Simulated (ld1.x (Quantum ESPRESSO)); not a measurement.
# A TM potential for Br, from input to tests

Task: generate the file, and judge it by its errors in other configurations, its logarithmic derivatives, its ghosts and its cutoff.

The numbers are computed with ld1.x (Quantum ESPRESSO) 7.5 (LDA (PW92), scalar-relativistic, spin-unpolarised reference atom).

**1. Starting point**

The settings as typed:

```
element                 : bromine (Br, Z = 35)
type                    : norm-conserving Troullier–Martins (Kleinman–Bylander form)
frozen core             : [Ar]
valence charge          : 17
reference configuration : 3d10 4s2 4p5
partial waves           : 4s (bound): rc 1.45 bohr; 4p (bound): rc 1.50 bohr; 3d (bound): rc 0.85 bohr
local potential         : the d channel
core correction         : not asked for
```

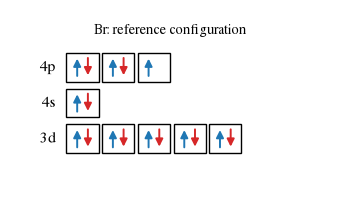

The outer shells as boxes. The arrows follow Hund's rule for the drawing; the calculation itself is spin-unpolarised.

**2. The generation run**

File Br.in:

```
 &input
   title='Br', zed=35., rel=1, dft='PW', iswitch=3,
   config='[Ar] 3d10 4s2 4p5',
   nld=3, rlderiv=1.65, eminld=-7.0, emaxld=5.0, deld=0.02
 /
 &inputp
   pseudotype=2, tm=.true., lloc=2,
   nlcc=.false.,
   file_pseudopw='Br.UPF', file_wfcaegen='ae.wfc', file_wfcncgen='nc.wfc', file_beta='beta', file_chi='chi'
 /
3
4S  1  0   2.00   0.00  1.45  1.45  0.0
4P  2  1   5.00   0.00  1.50  1.50  0.0
3D  3  2  10.00   0.00  0.85  0.85  0.0
 &test
   configts(1)='3d10 4s2 4p5'
 /
```

On the command line:

```sh
$ ld1.x < Br.in > Br.out
```

What the program wrote to Br.out (without the banner and most projector matrices):

```text
     Program LD1 v.7.5
     --------------------------- All-electron run ----------------------------

     Br
     scalar relativistic calculation

     atomic number is 35.00
     dft =PW   lsd =0 sic =0 latt =0  beta=0.20 tr2=1.0E-14
     Exchange-correlation= PW
                           (   1   4   0   0   0   0   0)
     mesh =1213 r(mesh) =  98.95369 a.u. xmin = -7.00 dx = 0.01250
     1 Ry =  13.60569312 eV, c = 137.03599908

     n l     nl                  e(Ry)          e(Ha)          e(eV)
     1 0     1S 1( 2.00)      -977.2323      -488.6162    -13295.9230
     2 0     2S 1( 2.00)      -127.1924       -63.5962     -1730.5412
     2 1     2P 1( 6.00)      -112.2948       -56.1474     -1527.8491
     3 0     3S 1( 2.00)       -17.4334        -8.7167      -237.1933
     3 1     3P 1( 6.00)       -12.7305        -6.3652      -173.2070
     3 2     3D 1(10.00)        -4.9243        -2.4621       -66.9981
     4 0     4S 1( 2.00)        -1.4935        -0.7467       -20.3201
     4 1     4P 1( 5.00)        -0.5882        -0.2941        -8.0025

     final scf error:  6.0E-15 reached in  28 iterations

     Etot =   -5206.230783 Ry,   -2603.115391 Ha,  -70834.378358 eV

     Ekin =    5317.037020 Ry,    2658.518510 Ha,   72341.974020 eV
     Encl =  -12560.636766 Ry,   -6280.318383 Ha, -170896.169273 eV
     Eh   =    2214.854159 Ry,    1107.427080 Ha,   30134.626002 eV
     Exc  =    -177.485196 Ry,     -88.742598 Ha,   -2414.809107 eV

     normalization and overlap integrals

     s(1S/1S) =  1.000000  <r> =   0.0428  <r2> =    0.0025  r(max) =   0.0279
     s(2S/2S) =  1.000000  <r> =   0.1898  <r2> =    0.0425  r(max) =   0.1604
     s(2P/2P) =  1.000000  <r> =   0.1656  <r2> =    0.0336  r(max) =   0.1280
     s(3S/3S) =  1.000000  <r> =   0.5526  <r2> =    0.3514  r(max) =   0.4817
     s(3P/3P) =  1.000000  <r> =   0.5649  <r2> =    0.3742  r(max) =   0.4817
     s(3D/3D) =  1.000000  <r> =   0.5909  <r2> =    0.4336  r(max) =   0.4305
     s(4S/4S) =  1.000000  <r> =   1.6697  <r2> =    3.2053  r(max) =   1.4115
     s(4P/4P) =  1.000000  <r> =   2.1027  <r2> =    5.2238  r(max) =   1.6606

     ------------------------ End of All-electron run ------------------------

     --------------------- Generating NC pseudopotential ---------------------

      Generating local pot.: lloc=2, matching radius rcloc =   0.8500

      Wfc   4S  rcut= 1.447  Using Troullier-Martins method

      Wfc   4P  rcut= 1.484  Using Troullier-Martins method

     ------------------- End of pseudopotential generation -------------------

     [... the all-electron block is printed once more ...]


     Computing logarithmic derivative in   1.65024
     Computing logarithmic derivative in   1.65024
     Computing the partial wave expansion
     R is outside the sphere for l=    0 j= 0.00
     R is outside the sphere for l=    1 j= 0.00
       no projector for channel:   2

     ---------------------- Testing the pseudopotential ----------------------

     Br
     scalar relativistic calculation

     atomic number is 35.00   valence charge is 17.00
     dft =PW   lsd =0 sic =0 latt =0  beta=0.20 tr2=1.0E-14
     mesh =1213 r(mesh) =  98.95369 xmin = -7.00 dx = 0.01250

     n l     nl             e AE (Ry)        e PS (Ry)    De AE-PS (Ry)
     3 2     3D   1(10.00)       -4.92427       -4.92434        0.00007
     1 0     4S   1( 2.00)       -1.49350       -1.49351        0.00001
     2 1     4P   1( 5.00)       -0.58817       -0.58817       -0.00000

     eps = 6.0E-15  iter = 32

     Etot =   -5206.230783 Ry,   -2603.115391 Ha,  -70834.378358 eV
     Etotps =  -301.214440 Ry,    -150.607220 Ha,   -4098.231237 eV

     Ekin =     367.855850 Ry,     183.927925 Ha,    5004.933804 eV
     Encl =    -901.880437 Ry,    -450.940218 Ha,  -12270.708457 eV
     Ehrt =     255.583609 Ry,     127.791804 Ha,    3477.392148 eV
     Ecxc =     -30.141810 Ry,     -15.070905 Ha,    -410.100214 eV
     Epseu=       7.368348 Ry,       3.684174 Ha,     100.251483 eV

     ---------------------- End of pseudopotential test ----------------------
```

It took 3.1 s on 1 thread of Intel Xeon 6975P-C, shared host. (Generation and the later configuration tests together.)

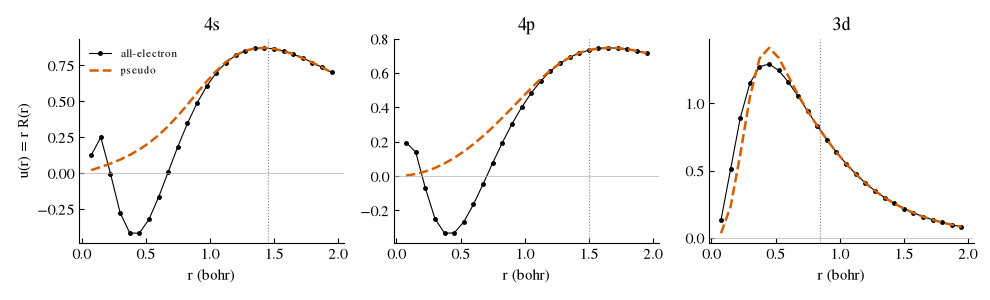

Bound waves of the atom and their pseudo partners (4s, 4p, 3d), with the matching radii dotted. The curves join 26 sampled radii, too few to resolve the innermost nodes.

**3. Testing the new file in other configurations**

File Br.test.in:

```
 &input
   title='Br', zed=35., rel=1, dft='PW', iswitch=2,
   config='[Ar] 3d10 4s2 4p5'
 /
 &test
   file_pseudo='Br.UPF', nconf=10,
   configts(1)='3d10 4s2 4p5',
   configts(2)='3d10 4s2 4p4',
   configts(3)='3d10 4s2 4p3',
   configts(4)='3d10 4s2 4p2',
   configts(5)='3d10 4s1 4p6',
   configts(6)='3d9 4s2 4p5',
   configts(7)='3d10 4s2 4p5.3',
   configts(8)='3d10 4s2 4p4.5',
   configts(9)='3d10 4s2 4p5', lsdts(9)=1,
   configts(10)='3d10 4s2 4p4', lsdts(10)=1
 /
```

On the command line:

```sh
$ ld1.x < Br.test.in > Br.test.out
```

Br.test.out, the pseudopotential blocks, each with the warnings that came before it:

```text
     ---------------------- Testing the pseudopotential ----------------------

     Br
     scalar relativistic calculation

     atomic number is 35.00   valence charge is 17.00
     dft =PW   lsd =0 sic =0 latt =0  beta=0.20 tr2=1.0E-14
     mesh =1213 r(mesh) =  98.95369 xmin = -7.00 dx = 0.01250

     n l     nl             e AE (Ry)        e PS (Ry)    De AE-PS (Ry)
     3 2     3D   1(10.00)       -4.92427       -4.92434        0.00007
     1 0     4S   1( 2.00)       -1.49350       -1.49351        0.00001
     2 1     4P   1( 5.00)       -0.58817       -0.58817       -0.00000

     eps = 6.1E-15  iter = 32

     Etot =   -5206.230783 Ry,   -2603.115391 Ha,  -70834.378358 eV
     Etotps =  -301.214440 Ry,    -150.607220 Ha,   -4098.231237 eV

     Ekin =     367.855850 Ry,     183.927925 Ha,    5004.933804 eV
     Encl =    -901.880437 Ry,    -450.940218 Ha,  -12270.708457 eV
     Ehrt =     255.583609 Ry,     127.791804 Ha,    3477.392148 eV
     Ecxc =     -30.141810 Ry,     -15.070905 Ha,    -410.100214 eV
     Epseu=       7.368348 Ry,       3.684174 Ha,     100.251483 eV

     ---------------------- End of pseudopotential test ----------------------

     ---------------------- Testing the pseudopotential ----------------------

     Br
     [...]
     n l     nl             e AE (Ry)        e PS (Ry)    De AE-PS (Ry)
     3 2     3D   1(10.00)       -5.74761       -5.73990       -0.00771  !
     1 0     4S   1( 2.00)       -2.24845       -2.24750       -0.00095
     2 1     4P   1( 4.00)       -1.29595       -1.29535       -0.00060

     eps = 1.1E-15  iter = 33

     Etot =   -5205.297027 Ry,   -2602.648514 Ha,  -70821.673965 eV
     Etotps =  -300.280763 Ry,    -150.140382 Ha,   -4085.527914 eV
     dEtot_ae =       0.933756 Ry
     dEtot_ps =       0.933677 Ry,   Delta E=       0.000079 Ry

     [...]
     ---------------------- End of pseudopotential test ----------------------

     ---------------------- Testing the pseudopotential ----------------------

     Br
     [...]
     n l     nl             e AE (Ry)        e PS (Ry)    De AE-PS (Ry)
     3 2     3D   1(10.00)       -6.69413       -6.67346       -0.02068  !
     1 0     4S   1( 2.00)       -3.09203       -3.08930       -0.00273
     2 1     4P   1( 3.00)       -2.08953       -2.08764       -0.00189

     eps = 5.2E-15  iter = 30

     Etot =   -5203.610901 Ry,   -2601.805451 Ha,  -70798.733053 eV
     Etotps =  -298.595525 Ry,    -149.297762 Ha,   -4062.599077 eV
     dEtot_ae =       2.619882 Ry
     dEtot_ps =       2.618915 Ry,   Delta E=       0.000966 Ry

     [...]
     ---------------------- End of pseudopotential test ----------------------

     ---------------------- Testing the pseudopotential ----------------------

     Br
     [...]
     n l     nl             e AE (Ry)        e PS (Ry)    De AE-PS (Ry)
     3 2     3D   1(10.00)       -7.74412       -7.70494       -0.03918  !
     1 0     4S   1( 2.00)       -4.00557       -4.00018       -0.00539  !
     2 1     4P   1( 2.00)       -2.95190       -2.94786       -0.00404

     eps = 5.9E-15  iter = 24

     Etot =   -5201.095810 Ry,   -2600.547905 Ha,  -70764.513492 eV
     Etotps =  -296.082894 Ry,    -148.041447 Ha,   -4028.412994 eV
     dEtot_ae =       5.134973 Ry
     dEtot_ps =       5.131546 Ry,   Delta E=       0.003427 Ry

     [...]
     ---------------------- End of pseudopotential test ----------------------

     ---------------------- Testing the pseudopotential ----------------------

     Br
     [...]
     n l     nl             e AE (Ry)        e PS (Ry)    De AE-PS (Ry)
     3 2     3D   1(10.00)       -5.03623       -5.03681        0.00058
     1 0     4S   1( 1.00)       -1.55205       -1.55169       -0.00036
     2 1     4P   1( 6.00)       -0.63158       -0.63130       -0.00028

     eps = 7.0E-15  iter = 26

     Etot =   -5205.317840 Ry,   -2602.658920 Ha,  -70821.957134 eV
     Etotps =  -300.301490 Ry,    -150.150745 Ha,   -4085.809914 eV
     dEtot_ae =       0.912943 Ry
     dEtot_ps =       0.912950 Ry,   Delta E=      -0.000007 Ry

     [...]
     ---------------------- End of pseudopotential test ----------------------

     Warning: convergence not achieved
     Warning: n=1, l=0 expected 0 nodes, found 1
     Warning: n=2, l=1 expected 0 nodes, found 2
     Warning: n=3, l=2 expected 0 nodes, found 1
     ---------------------- Testing the pseudopotential ----------------------

     Br
     [...]
     n l     nl             e AE (Ry)        e PS (Ry)    De AE-PS (Ry)
     3 2     3D   1( 9.00)       -6.69386       -0.01986       -6.67400  !
     1 0     4S   1( 2.00)       -2.44630       -0.00431       -2.44199  !
     2 1     4P   1( 5.00)       -1.42970       -0.00004       -1.42966  !

     eps = 7.6E-04  iter =201

     Etot =   -5200.443782 Ry,   -2600.221891 Ha,  -70755.642200 eV
     Etotps =   -43.435469 Ry,     -21.717734 Ha,    -590.969662 eV
     dEtot_ae =       5.787001 Ry
     dEtot_ps =     257.778971 Ry,   Delta E=    -251.991970 Ry

     [...]
     ---------------------- End of pseudopotential test ----------------------

     ---------------------- Testing the pseudopotential ----------------------

     Br
     [...]
     n l     nl             e AE (Ry)        e PS (Ry)    De AE-PS (Ry)
     3 2     3D   1(10.00)       -4.70623       -4.70770        0.00146
     1 0     4S   1( 2.00)       -1.28899       -1.28916        0.00016
     2 1     4P   1( 5.30)       -0.39674       -0.39681        0.00007

     eps = 8.4E-15  iter = 28

     Etot =   -5206.378215 Ry,   -2603.189107 Ha,  -70836.384274 eV
     Etotps =  -301.361909 Ry,    -150.680954 Ha,   -4100.237650 eV
     dEtot_ae =      -0.147432 Ry
     dEtot_ps =      -0.147469 Ry,   Delta E=       0.000036 Ry

     [...]
     ---------------------- End of pseudopotential test ----------------------

     ---------------------- Testing the pseudopotential ----------------------

     Br
     [...]
     n l     nl             e AE (Ry)        e PS (Ry)    De AE-PS (Ry)
     3 2     3D   1(10.00)       -5.31880       -5.31561       -0.00319
     1 0     4S   1( 2.00)       -1.85826       -1.85788       -0.00037
     2 1     4P   1( 4.50)       -0.92987       -0.92965       -0.00022

     eps = 5.3E-15  iter = 33

     Etot =   -5205.852443 Ry,   -2602.926222 Ha,  -70829.230783 eV
     Etotps =  -300.836076 Ry,    -150.418038 Ha,   -4093.083326 eV
     dEtot_ae =       0.378340 Ry
     dEtot_ps =       0.378364 Ry,   Delta E=      -0.000025 Ry

     [...]
     ---------------------- End of pseudopotential test ----------------------

     ---------------------- Testing the pseudopotential ----------------------

     Br
     [...]
     n l     nl             e AE (Ry)        e PS (Ry)    De AE-PS (Ry)
     3 2     3D   1( 5.00)       -4.92703       -4.92665       -0.00038
     1 0     4S   1( 1.00)       -1.51702       -1.51816        0.00114
     2 1     4P   1( 3.00)       -0.61002       -0.61067        0.00065
     3 2     3D   2( 5.00)       -4.91781       -4.91816        0.00034
     1 0     4S   2( 1.00)       -1.46582       -1.46446       -0.00135
     2 1     4P   2( 2.00)       -0.56269       -0.56188       -0.00081

     eps = 8.6E-15  iter = 32

     Etot =   -5206.242598 Ry,   -2603.121299 Ha,  -70834.539110 eV
     Etotps =  -301.226625 Ry,    -150.613312 Ha,   -4098.397015 eV
     dEtot_ae =      -0.011815 Ry
     dEtot_ps =      -0.012185 Ry,   Delta E=       0.000369 Ry

     [...]
     ---------------------- End of pseudopotential test ----------------------

     ---------------------- Testing the pseudopotential ----------------------

     Br
     [...]
     n l     nl             e AE (Ry)        e PS (Ry)    De AE-PS (Ry)
     3 2     3D   1( 5.00)       -5.75076       -5.74179       -0.00896  !
     1 0     4S   1( 1.00)       -2.29768       -2.29900        0.00131
     2 1     4P   1( 3.00)       -1.34317       -1.34397        0.00081
     3 2     3D   2( 5.00)       -5.72995       -5.72250       -0.00745  !
     1 0     4S   2( 1.00)       -2.18086       -2.17643       -0.00443
     2 1     4P   2( 1.00)       -1.23159       -1.22871       -0.00288

     eps = 7.5E-15  iter = 38

     Etot =   -5205.352399 Ry,   -2602.676200 Ha,  -70822.427344 eV
     Etotps =  -300.337984 Ry,    -150.168992 Ha,   -4086.306449 eV
     dEtot_ae =       0.878383 Ry
     dEtot_ps =       0.876456 Ry,   Delta E=       0.001928 Ry

     [...]
     ---------------------- End of pseudopotential test ----------------------
```

1 test gave no usable energy difference (3d9 4s2 4p5).

Energies count from the reference configuration 3d10 4s2 4p5; the error is all-electron less pseudo. Spin-polarised rows fill open shells by Hund's rule and count from the unpolarised reference.

| valence configuration | charge | ΔE all-electron (eV) | error AE − PS (meV) |
| --- | --- | --- | --- |
| 3d10 4s2 4p4 | +1 | 12.704 | +1.1 |
| 3d10 4s2 4p3 | +2 | 35.645 | +13 |
| 3d10 4s2 4p2 | +3 | 69.865 | +47 |
| 3d10 4s1 4p6 | 0 | 12.421 | -0.1 |
| 3d10 4s2 4p5.3 | -0.3 | -2.006 | +0.5 |
| 3d10 4s2 4p4.5 | +0.5 | 5.148 | -0.3 |
| 3d10 4s2 4p5 (spin-polarised) | 0 | -0.161 | +5.0 |
| 3d10 4s2 4p4 (spin-polarised) | +1 | 11.951 | +26 |

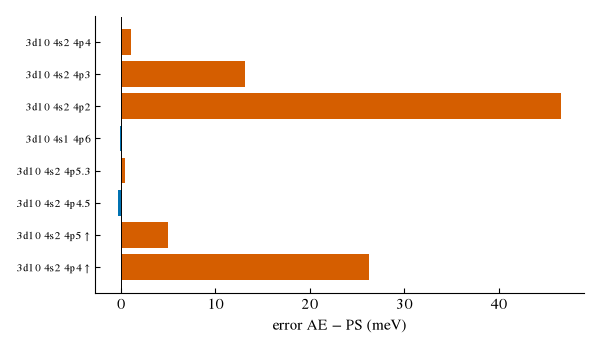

Error of the potential in each test configuration; ↑ marks spin-polarised tests.

**4. Logarithmic derivatives**

Taken from the files of the generation run. The phase is arctan(r·u′/u) with u = r·R, unwrapped, with energies in Ry. A pole is an energy at which the radial function vanishes at the test radius. The pseudo phase is shifted by a multiple of π to meet the all-electron one at the reference energy. Levels narrower than the energy grid can be missing from the poles. The last column is the largest difference on the grid between −1 and +1 Ry.

| channel | radius (bohr) | reference (Ry) | poles AE | poles PS | window around the reference with phases within 0.05 rad (Ry) | largest difference near zero (rad) |
| --- | --- | --- | --- | --- | --- | --- |
| s | 1.65 | -1.49 | 2.93 | 2.10 | below 2.2 | 0.019 |
| p | 1.65 | -0.59 | 4.95 | 4.46 | the whole range | 0.008 |
| d | 1.65 | -4.92 | -4.81 | -4.81 | below 1.3 | 0.027 |

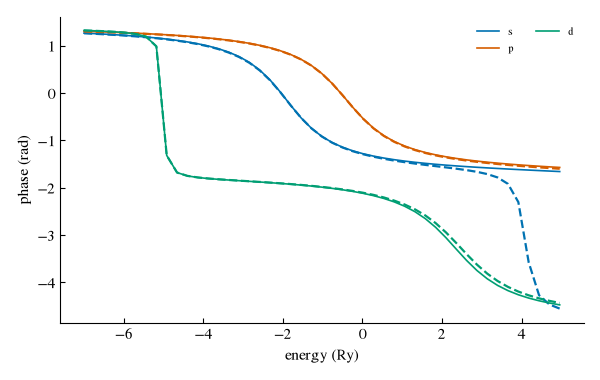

Phases by channel: all-electron solid, pseudo dashed.

**5. Plane-wave convergence, by spherical Bessel functions**

This step uses the generator's waves and projectors in a separate script. Basis: spherical Bessel functions vanishing at 20 bohr, q² up to the cutoff; potential fixed at the reference.

All-electron valence levels (Ry): 4s -1.4935, 4p -0.5882, 3d -4.9243. The lowest levels of each channel (Ry) by cutoff; the last column sums, over occupied levels, occupation times the distance from the level at 400 Ry. A positive value at high cutoff is not a bound level.

| cutoff (Ry) | s #1 | s #2 | p #1 | p #2 | d #1 | f #1 | Σ f·Δε (mRy) |
| --- | --- | --- | --- | --- | --- | --- | --- |
| 8 | -1.7419 | -0.1781 | -0.5759 | 0.0338 | 0.0709 | 0.1183 | 50503.0 |
| 18 | -8.6616 | -1.4762 | -0.5831 | 0.0336 | 0.0626 | 0.1183 | 49922.1 |
| 35 | -27.4444 | -1.4843 | -0.5889 | 0.0336 | -0.0925 | 0.1183 | 48332.9 |
| 55 | -41.7823 | -1.4928 | -5.8416 | -0.5880 | -0.4723 | 0.1183 | 44515.9 |
| 90 | -50.6850 | -1.4934 | -15.4070 | -0.5881 | -1.5580 | 0.1183 | 33656.4 |
| 140 | -54.3170 | -1.4935 | -21.2683 | -0.5882 | -3.5022 | 0.1183 | 14213.8 |
| 230 | -55.0895 | -1.4935 | -23.4742 | -0.5882 | -4.8185 | 0.1183 | 1051.6 |
| 400 | -55.1019 | -1.4935 | -23.5650 | -0.5882 | -4.9236 | 0.1183 | 0.0 |

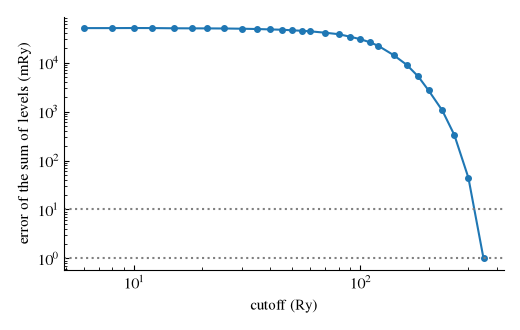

Occupation-weighted error of the valence levels against the cutoff; the dotted lines mark 10 and 1 mRy.

The sum stays within 10 mRy only somewhere over 300 Ry and within 1 mRy only somewhere over 300 Ry. The sum leaves out empty levels, which can need more. Ghost test: ghost states, bound below the all-electron valence or empty levels of the same l: s at -749.7 eV, p at -320.6 eV.

**6. Results**

| quantity | value |
| --- | --- |
| cutoffs for 10 and 1 mRy, occupied levels | over 300 Ry and over 300 Ry |
| bound ghosts | s at -749.70 eV, p at -320.62 eV |
| largest test error (AE − PS), unpolarised tests | +47 meV, for 3d10 4s2 4p2 (1 test unsolved) |
| largest phase difference near zero energy, channels read | 0.027 rad |

What this shows: It has a bound ghost (s, p), a state that the atom doesn't have, and that rules the file out. The worst unpolarised test, 3d10 4s2 4p2, is off by 47 meV on 69.9 eV; by total energies transferability rates as fair where solved. That test lies far up in energy; among those under 40 eV, nearer to bonding, the largest error is 13 meV. Of the tests 1 gave no usable energy difference, which is a warning in itself. By its cutoff, over 300 Ry for the looser tolerance, it is very hard. The slowest occupied level is 3d: taken alone it needs over 300 Ry to come within 1 mRy, against 55 Ry for 4s. Near zero energy the phases of the channels with partial waves agree within 0.027 rad.
